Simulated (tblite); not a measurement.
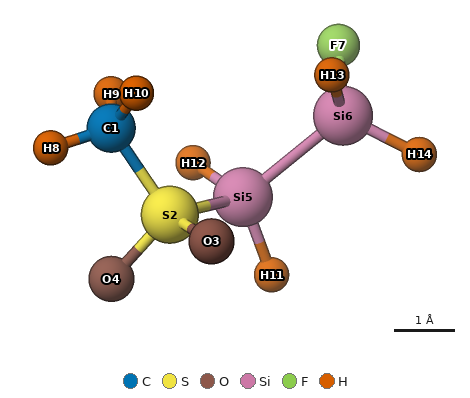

Figure 1. The starting structure (ball-and-stick view, seen at an oblique angle; atoms are numbered from 1 in the order of the input). Bond lengths as drawn: C–H 1.11 to 1.13 Å, C–S 1.79 Å, F–Si 1.69 Å, H–Si 1.45 to 1.48 Å, O–S 1.47 to 1.51 Å, Si–Si 2.22 Å and S–Si 2.10 Å.

# Run report: CH$_{7}$FO$_{2}$SSi$_{2}$, geometry relaxation (part 1 of 4)

CH$_{7}$FO$_{2}$SSi$_{2}$, computed with GFN2-xTB geometry optimisation, gas phase (tblite 0.8.0).

It belongs to a series of runs on one base structure; here: H replaced by F.

### What the program printed
```
step      E/eV     max force
  0    -688.32049    5.441
  1    -688.74511    2.034
  2    -688.83096    0.716
  3    -688.87897    0.673
  4    -688.91669    0.578
  5    -688.95611    0.614
  6    -688.98242    0.487
  7    -689.00543    0.473
  8    -689.02504    0.397
  9    -689.03909    0.283
 10    -689.04717    0.216
 11    -689.05257    0.216
 12    -689.05702    0.203
 13    -689.06057    0.150
 14    -689.06357    0.145
 15    -689.06599    0.138
 16    -689.06773    0.128
 17    -689.06886    0.078
 18    -689.06974    0.078
 19    -689.07077    0.098
 20    -689.07209    0.104
 21    -689.07351    0.122
 22    -689.07494    0.115
 23    -689.07667    0.109
 24    -689.07932    0.166
 25    -689.08327    0.218
 26    -689.08815    0.206
 27    -689.09291    0.147
 28    -689.09669    0.158
 29    -689.10039    0.196
 30    -689.10541    0.239
 31    -689.11098    0.203
 32    -689.11527    0.157
 33    -689.11792    0.158
 34    -689.11996    0.304
 35    -689.12312    0.155
 36    -689.12781    0.170
 37    -689.13118    0.233
 38    -689.13426    0.241
 39    -689.13712    0.175
 40    -689.14123    0.180
 41    -689.14875    0.313
 42    -689.13817    0.516
 43    -689.16266    0.354
 44    -689.17301    0.420
 45    -689.19648    0.368
 46    -689.21340    0.323
 47    -689.23024    0.483
 48    -689.24755    0.398
 49    -689.27318    0.375
 50    -689.29125    0.351
 51    -689.30388    0.325
 52    -689.32385    0.432
 53    -689.33286    0.366
 54    -689.34003    0.264
 55    -689.34542    0.163
 56    -689.35041    0.186
 57    -689.35432    0.241
 58    -689.35765    0.177
 59    -689.36012    0.148
 60    -689.36177    0.104
 61    -689.36335    0.139
 62    -689.36587    0.167
 63    -689.36991    0.263
 64    -689.37494    0.283
 65    -689.37932    0.226
 66    -689.38221    0.124
 67    -689.38403    0.092
 68    -689.38560    0.110
 69    -689.38733    0.127
 70    -689.38910    0.117
 71    -689.39070    0.100
 72    -689.39200    0.093
 73    -689.39311    0.083
 74    -689.39418    0.082
 75    -689.39524    0.079
 76    -689.39608    0.086
 77    -689.39665    0.060
 78    -689.39709    0.047
 79    -689.39757    0.050
 80    -689.39824    0.077
 81    -689.39912    0.115
 82    -689.40010    0.113
 83    -689.40111    0.087
 84    -689.40207    0.077
 85    -689.40294    0.069
 86    -689.40358    0.071
 87    -689.40402    0.068
 88    -689.40441    0.070
 89    -689.40484    0.060
 90    -689.40532    0.065
 91    -689.40577    0.045
 92    -689.40612    0.039
 93    -689.40639    0.049
 94    -689.40663    0.054
 95    -689.40692    0.045
 96    -689.40730    0.067
 97    -689.40793    0.086
 98    -689.40885    0.096
 99    -689.41004    0.086
100    -689.41127    0.091
101    -689.41254    0.091
102    -689.41381    0.083
103    -689.41486    0.075
104    -689.41569    0.073
105    -689.41644    0.090
106    -689.41714    0.098
107    -689.41791    0.082
108    -689.41905    0.094
109    -689.42105    0.145
110    -689.42262    0.166
111    -689.42393    0.125
112    -689.42444    0.038
113    -689.42461    0.073
114    -689.42479    0.036
115    -689.42495    0.032
116    -689.42514    0.027
117    -689.42527    0.028
118    -689.42537    0.029
119    -689.42550    0.026
120    -689.42567    0.022
121    -689.42586    0.025
122    -689.42598    0.021
123    -689.42605    0.023
124    -689.42611    0.030
125    -689.42620    0.035
126    -689.42639    0.037
127    -689.42671    0.048
128    -689.42713    0.056
129    -689.42749    0.052
130    -689.42769    0.034
131    -689.42779    0.052
132    -689.42790    0.034
133    -689.42804    0.037
134    -689.42848    0.048
135    -689.42884    0.058
136    -689.42983    0.108
137    -689.43089    0.122
138    -689.43212    0.117
139    -689.43291    0.092
140    -689.43234    0.195
141    -689.43374    0.048
142    -689.43406    0.046
143    -689.43479    0.105
144    -689.43519    0.053
145    -689.43556    0.041
146    -689.43603    0.146
147    -689.43668    0.054
148    -689.43702    0.041
149    -689.43696    0.114
150    -689.43740    0.035
151    -689.43757    0.035
152    -689.43824    0.061
153    -689.43865    0.047
154    -689.43902    0.057
155    -689.43968    0.086
156    -689.44050    0.072
157    -689.44131    0.087
158    -689.44177    0.172
159    -689.44348    0.151
160    -689.44441    0.084
161    -689.44603    0.130
162    -689.44723    0.124
163    -689.44930    0.093
164    -689.45000    0.059
165    -689.45044    0.046
166    -689.45073    0.044
167    -689.45101    0.047
168    -689.45139    0.048
169    -689.45199    0.062
170    -689.45245    0.064
171    -689.45276    0.061
172    -689.45305    0.044
173    -689.45334    0.051
174    -689.45361    0.034
175    -689.45381    0.047
176    -689.45396    0.034
177    -689.45405    0.036
178    -689.45411    0.018
179    -689.45415    0.018
180    -689.45420    0.019
181    -689.45424    0.019
182    -689.45426    0.015
183    -689.45428    0.013
184    -689.45429    0.010
```

### Trajectory as extended XYZ (Å, eV, eV/Å), 57 of the 185 frames kept, from step=0 to step=184
```
14
Properties=species:S:1:pos:R:3:forces:R:3 step=0 energy=-688.32049
C     1.8770    0.2355    0.9088    0.4870   0.7050   1.2840
S     1.1560    0.3997   -0.7209    4.0050   1.1300  -3.5050
O     1.0035    1.8030   -1.1487   -0.7490  -0.8920   1.2690
O     2.1510   -0.2451   -1.6619   -1.9490   0.1890   1.8810
Si   -0.6060   -0.7381   -0.8164   -0.8890  -1.9870  -0.9640
Si   -2.3074    0.1482    0.2932   -1.0610  -0.0470   1.7070
F    -2.8718   -1.0517    1.3419    0.5000   1.3580  -1.1370
H     2.9765    0.1424    0.7812   -0.8560  -0.0140   0.1060
H     1.4473   -0.6695    1.3773    0.3140   0.5930  -0.2590
H     1.6581    1.1609    1.5105    0.1470  -1.0290  -0.5590
H    -0.9499   -0.9269   -2.2340    0.2820  -0.0160   0.0620
H    -0.3023   -2.0576   -0.2205    0.3880   0.1690  -0.2190
H    -1.8315    1.2532    1.1420   -0.3750  -0.1130   0.1540
H    -3.4012    0.5456   -0.5748   -0.2430  -0.0460   0.1790
14
Properties=species:S:1:pos:R:3:forces:R:3 step=3 energy=-688.87897
C     1.8932    0.2531    0.9315   -0.0680   0.0520  -0.3200
S     1.2216    0.4140   -0.7764   -0.1290   0.1280  -0.2690
O     0.9714    1.8137   -1.1074   -0.0750  -0.4310   0.4330
O     2.1454   -0.2785   -1.6495    0.0770  -0.1360   0.0250
Si   -0.6302   -0.7897   -0.8414   -0.1400   0.0040  -0.0070
Si   -2.3339    0.1574    0.3386    0.2490   0.4660  -0.4170
F    -2.8604   -1.0035    1.3057   -0.2210  -0.0330   0.1550
H     2.9537    0.1410    0.7918    0.2750  -0.0280   0.1420
H     1.4608   -0.6421    1.3658    0.0270   0.0640  -0.0170
H     1.6599    1.1351    1.5003   -0.0690   0.1560   0.1310
H    -0.9392   -0.9328   -2.2473    0.1090  -0.1430  -0.3290
H    -0.2775   -2.0627   -0.2294    0.3810  -0.2280  -0.1040
H    -1.8513    1.2520    1.1559   -0.2200   0.1520   0.3390
H    -3.4140    0.5425   -0.5605   -0.1960  -0.0240   0.2390
14
Properties=species:S:1:pos:R:3:forces:R:3 step=7 energy=-689.00543
C     1.9018    0.2712    0.9005    0.1130  -0.1480   0.3110
S     1.2194    0.3802   -0.8013   -0.0510  -0.1360   0.4500
O     0.9350    1.7865   -1.0336   -0.0470  -0.1280  -0.2480
O     2.1633   -0.3123   -1.6561   -0.0650   0.2100  -0.1370
Si   -0.6475   -0.8251   -0.8674    0.1440  -0.0640  -0.0880
Si   -2.3137    0.2186    0.3183   -0.0390  -0.0450   0.1320
F    -2.8830   -0.9505    1.2898    0.0340   0.2180  -0.1120
H     2.9776    0.1417    0.8241   -0.0920   0.1140  -0.0260
H     1.4720   -0.6160    1.3529   -0.0160  -0.0770   0.0110
H     1.6512    1.1419    1.5019    0.0250  -0.0280  -0.2780
H    -0.9092   -0.9664   -2.3055    0.1000  -0.1050   0.0990
H    -0.1932   -2.0960   -0.2655    0.0770   0.1080  -0.2240
H    -1.9065    1.2833    1.2306   -0.1220  -0.0100   0.0220
H    -3.4679    0.5426   -0.5108   -0.0620   0.0910   0.0870
14
Properties=species:S:1:pos:R:3:forces:R:3 step=10 energy=-689.04717
C     1.9137    0.2605    0.9169    0.0040  -0.0690   0.0630
S     1.2158    0.3532   -0.7705    0.0550   0.1080  -0.0940
O     0.9166    1.7491   -1.0330   -0.2010   0.0770  -0.0180
O     2.1530   -0.2913   -1.6654    0.0560  -0.1020  -0.0570
Si   -0.6395   -0.8376   -0.8826   -0.0960   0.0890   0.0920
Si   -2.3044    0.2402    0.3127   -0.0540   0.0540  -0.0100
F    -2.8923   -0.9142    1.2795    0.0040  -0.0260   0.0420
H     2.9863    0.1545    0.8333    0.0370   0.0050   0.0070
H     1.4724   -0.6234    1.3557    0.0490  -0.1030   0.1690
H     1.6490    1.1486    1.4737   -0.0260   0.0320  -0.0480
H    -0.8849   -0.9932   -2.3172    0.0690  -0.0660   0.0220
H    -0.1507   -2.0987   -0.3068    0.0430  -0.0320  -0.1110
H    -1.9412    1.2964    1.2625   -0.0450  -0.0680  -0.1100
H    -3.4944    0.5556   -0.4809    0.1040   0.1010   0.0530
14
Properties=species:S:1:pos:R:3:forces:R:3 step=13 energy=-689.06057
C     1.9181    0.2498    0.9281   -0.0420   0.0380  -0.1390
S     1.2191    0.3521   -0.7711   -0.0710  -0.0600  -0.0950
O     0.8873    1.7439   -1.0349   -0.0210  -0.0650   0.0570
O     2.1541   -0.2924   -1.6734   -0.0290   0.0680   0.0640
Si   -0.6449   -0.8330   -0.8785    0.0440   0.0020   0.0060
Si   -2.3077    0.2493    0.3116    0.0110  -0.0860  -0.0080
F    -2.8943   -0.9037    1.2801   -0.0080  -0.0620   0.0490
H     2.9923    0.1592    0.8383    0.0030  -0.0310   0.0410
H     1.4805   -0.6360    1.3771    0.1020   0.0590   0.0690
H     1.6452    1.1526    1.4578   -0.0180  -0.0370   0.0340
H    -0.8677   -1.0106   -2.3165    0.0290  -0.0210   0.0490
H    -0.1314   -2.1020   -0.3361   -0.0080  -0.0010  -0.0640
H    -1.9576    1.2957    1.2619    0.0400   0.0750   0.0070
H    -3.4938    0.5747   -0.4666   -0.0320   0.1210  -0.0710
14
Properties=species:S:1:pos:R:3:forces:R:3 step=16 energy=-689.06773
C     1.9166    0.2473    0.9207    0.0250   0.0210   0.0350
S     1.2123    0.3463   -0.7774    0.0000  -0.0280   0.1250
O     0.8658    1.7356   -1.0297   -0.0070  -0.0180   0.0200
O     2.1549   -0.2876   -1.6749    0.0180   0.0370  -0.0510
Si   -0.6447   -0.8314   -0.8748   -0.0270  -0.0850  -0.0150
Si   -2.3107    0.2463    0.3119   -0.0460   0.0120   0.0500
F    -2.8959   -0.9053    1.2859    0.0040  -0.0040  -0.0170
H     2.9942    0.1587    0.8450   -0.0520   0.0160  -0.0340
H     1.4984   -0.6351    1.3975    0.0340   0.0660  -0.0400
H     1.6407    1.1497    1.4519   -0.0080  -0.0300  -0.0050
H    -0.8544   -1.0233   -2.3105   -0.0100   0.0050  -0.0120
H    -0.1214   -2.1052   -0.3608   -0.0030  -0.0400   0.0010
H    -1.9619    1.3022    1.2596    0.0370  -0.0020  -0.0330
H    -3.4944    0.6012   -0.4664    0.0340   0.0500  -0.0250
14
Properties=species:S:1:pos:R:3:forces:R:3 step=20 energy=-689.07209
C     1.9203    0.2510    0.9230   -0.0040  -0.0050   0.0050
S     1.2084    0.3366   -0.7671   -0.0250   0.0050  -0.1010
O     0.8491    1.7236   -1.0175   -0.0570  -0.0050   0.0560
O     2.1543   -0.2740   -1.6803   -0.0350   0.0050   0.0560
Si   -0.6521   -0.8461   -0.8731    0.0120  -0.0030   0.0110
Si   -2.3177    0.2468    0.3165    0.0710  -0.0180  -0.0640
F    -2.8984   -0.9085    1.2871   -0.0300   0.0150  -0.0110
H     2.9935    0.1640    0.8397    0.0840   0.0490  -0.0260
H     1.5128   -0.6280    1.4044   -0.0380  -0.0800   0.0260
H     1.6352    1.1489    1.4507    0.0080   0.0690   0.0290
H    -0.8494   -1.0298   -2.3118   -0.0230   0.0100  -0.0050
H    -0.1155   -2.1203   -0.3742   -0.0200  -0.0480   0.0190
H    -1.9546    1.3064    1.2521    0.0400  -0.0030   0.0080
H    -3.4866    0.6289   -0.4717    0.0180   0.0100  -0.0040
14
Properties=species:S:1:pos:R:3:forces:R:3 step=23 energy=-689.07667
C     1.9257    0.2546    0.9300   -0.0230  -0.0190  -0.0490
S     1.1985    0.3273   -0.7618   -0.0350   0.0240   0.0730
O     0.8174    1.7116   -0.9935   -0.0880   0.0160   0.0000
O     2.1511   -0.2590   -1.6821   -0.0160  -0.0170   0.0190
Si   -0.6596   -0.8682   -0.8698    0.1000  -0.0230  -0.0360
Si   -2.3152    0.2458    0.3135    0.0760  -0.0150  -0.0300
F    -2.9064   -0.9078    1.2837   -0.0270   0.0810  -0.0540
H     3.0026    0.1810    0.8268   -0.0810   0.0410   0.0400
H     1.5241   -0.6306    1.4138    0.0570   0.0390  -0.0020
H     1.6312    1.1574    1.4535    0.0660  -0.0790  -0.0330
H    -0.8495   -1.0344   -2.3148   -0.0250   0.0030   0.0510
H    -0.1139   -2.1488   -0.3844   -0.0540   0.0190  -0.0020
H    -1.9363    1.3078    1.2419    0.0360  -0.0390   0.0140
H    -3.4704    0.6630   -0.4789    0.0130  -0.0300   0.0080
14
Properties=species:S:1:pos:R:3:forces:R:3 step=26 energy=-689.08815
C     1.9328    0.2589    0.9353    0.0130   0.0290  -0.0170
S     1.1678    0.3122   -0.7398    0.0330   0.0410   0.1780
O     0.7189    1.6841   -0.9341   -0.0510  -0.0510  -0.0880
O     2.1340   -0.2251   -1.6757   -0.0230   0.0530  -0.0480
Si   -0.6538   -0.9237   -0.8690   -0.0310   0.0440   0.0220
Si   -2.2850    0.2424    0.2922   -0.0550   0.1170   0.0420
F    -2.9348   -0.8841    1.2609   -0.0050   0.0990  -0.0800
H     3.0110    0.2331    0.8042   -0.1530  -0.0920   0.0470
H     1.5609   -0.6335    1.4355    0.1500   0.1360  -0.0370
H     1.6378    1.1642    1.4553   -0.0180  -0.1190  -0.0100
H    -0.8584   -1.0441   -2.3124   -0.0020  -0.0330  -0.0240
H    -0.1241   -2.2158   -0.4055   -0.0070  -0.0020   0.0030
H    -1.8815    1.2992    1.2232    0.0410  -0.1150  -0.0170
H    -3.4264    0.7316   -0.4922    0.1060  -0.1080   0.0300
14
Properties=species:S:1:pos:R:3:forces:R:3 step=30 energy=-689.10541
C     1.9466    0.2751    0.9427    0.0120   0.0290   0.0470
S     1.1216    0.2875   -0.6901   -0.0140  -0.0260  -0.2370
O     0.5527    1.6217   -0.8589   -0.0160  -0.0720  -0.0020
O     2.0964   -0.1499   -1.6712   -0.0540   0.0620   0.0340
Si   -0.6575   -0.9992   -0.8618   -0.0710   0.0020  -0.0210
Si   -2.2454    0.2571    0.2651    0.0680  -0.0290  -0.0150
F    -2.9837   -0.8289    1.2126   -0.0580   0.0030   0.0160
H     3.0115    0.2901    0.7755    0.1490  -0.0360  -0.0390
H     1.6509   -0.6200    1.4704   -0.0220  -0.1010   0.0420
H     1.6333    1.1636    1.4650   -0.0780   0.1130   0.1190
H    -0.8665   -1.0715   -2.3117    0.0420  -0.0430   0.0360
H    -0.1376   -2.3180   -0.4449   -0.0170   0.1040  -0.0050
H    -1.7827    1.2694    1.1995    0.1000   0.0320   0.1420
H    -3.3404    0.8225   -0.5143   -0.0390  -0.0380  -0.1170
14
Properties=species:S:1:pos:R:3:forces:R:3 step=33 energy=-689.11792
C     1.9642    0.2977    0.9587   -0.0090  -0.0550  -0.0200
S     1.0719    0.2575   -0.6578    0.0480   0.0420  -0.0400
O     0.3842    1.5458   -0.7894    0.0220  -0.1350   0.0470
O     2.0553   -0.0643   -1.6721   -0.0160   0.0130  -0.0150
Si   -0.6761   -1.0724   -0.8585   -0.0110   0.0060  -0.0380
Si   -2.1991    0.2779    0.2419   -0.0180   0.0020   0.1000
F    -3.0420   -0.7642    1.1607   -0.0130   0.0310   0.0120
H     3.0265    0.3375    0.7430   -0.1000   0.1220   0.0100
H     1.7416   -0.6132    1.5045   -0.0870   0.0280  -0.0400
H     1.6161    1.1743    1.4927    0.1010  -0.0690  -0.0180
H    -0.8671   -1.1090   -2.3112    0.0470  -0.0560   0.0080
H    -0.1508   -2.4029   -0.4835   -0.0150   0.1170   0.0140
H    -1.6687    1.2373    1.2017    0.0160  -0.0400   0.0880
H    -3.2566    0.8976   -0.5528    0.0360  -0.0060  -0.1080
14
Properties=species:S:1:pos:R:3:forces:R:3 step=36 energy=-689.12781
C     1.9661    0.2992    0.9602   -0.0200  -0.0460  -0.0430
S     1.0641    0.2456   -0.6534    0.0540   0.0680  -0.1030
O     0.3400    1.5188   -0.7712    0.0700  -0.1490   0.0440
O     2.0480   -0.0424   -1.6804   -0.0870   0.0560   0.0890
Si   -0.6831   -1.0836   -0.8630   -0.0370   0.0850   0.0250
Si   -2.1839    0.2889    0.2455   -0.0840   0.0560   0.0130
F    -3.0632   -0.7385    1.1481   -0.0010   0.0120   0.0270
H     3.0248    0.3607    0.7376   -0.0580   0.0410   0.0010
H     1.7505   -0.6135    1.5065   -0.0350   0.0390  -0.0570
H     1.6220    1.1713    1.5014    0.0200  -0.0280  -0.0190
H    -0.8600   -1.1283   -2.3142    0.0330  -0.0420  -0.0440
H    -0.1537   -2.4046   -0.4881    0.0220  -0.0080   0.0480
H    -1.6375    1.2226    1.2256   -0.0400  -0.0700   0.0250
H    -3.2346    0.9032   -0.5768    0.1630  -0.0130  -0.0060
```

The GFN2-xTB geometry optimisation behind this (14 atoms in its input) took 1.2 s of wall time on one thread of Intel Xeon 6975P-C, with a peak memory of 0.18 GiB. The host was shared with other jobs, which can slow a run.
